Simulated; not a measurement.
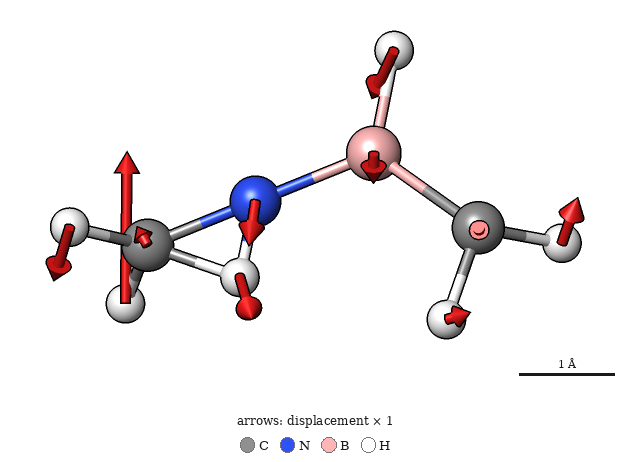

A relaxation of C2H6BN. The starting structure is drawn; red arrows show the displacements, at their true length. The two geometries are superimposed by the best rigid fit.

A ball-and-stick model, seen at a tilt.



Computed with RKS PBE-D4/def2-SVP. Set-up: force threshold 0.03 eV/Å; at most 250 steps.

Atoms of which element are displaced furthest, and by how much?

Answer. Hydrogen: up to 1.62 Å, against 0.54 Å for nitrogen.

Describe the change and its energy.

Answer. Over 16 geometry steps the energy falls by 786.3 kJ/mol. The largest force component goes from 23 to 0.0032 eV/Å. The largest move after the best rigid fit is that of an H atom, 1.62 Å. Largest moves by element: H 1.62 Å, N 0.54 Å, B 0.39 Å, C 0.25 Å. Some distances before and after: C–H 1.060 → 1.981 Å, H–N 0.819 → 1.031 Å, B–N 1.359 → 1.491 Å, B–C 1.573 → 1.463 Å. Bonds break, among them: C–H (1.06 → 1.98 Å). Bond angles that change, for instance: C–N–H 57.7° → 115.1°, C–N–B 179.9° → 130.7°, B–C–H 109.9° → 123.6°. The run took 25 s on 2 threads of Arm Neoverse V2, with other jobs on the host.
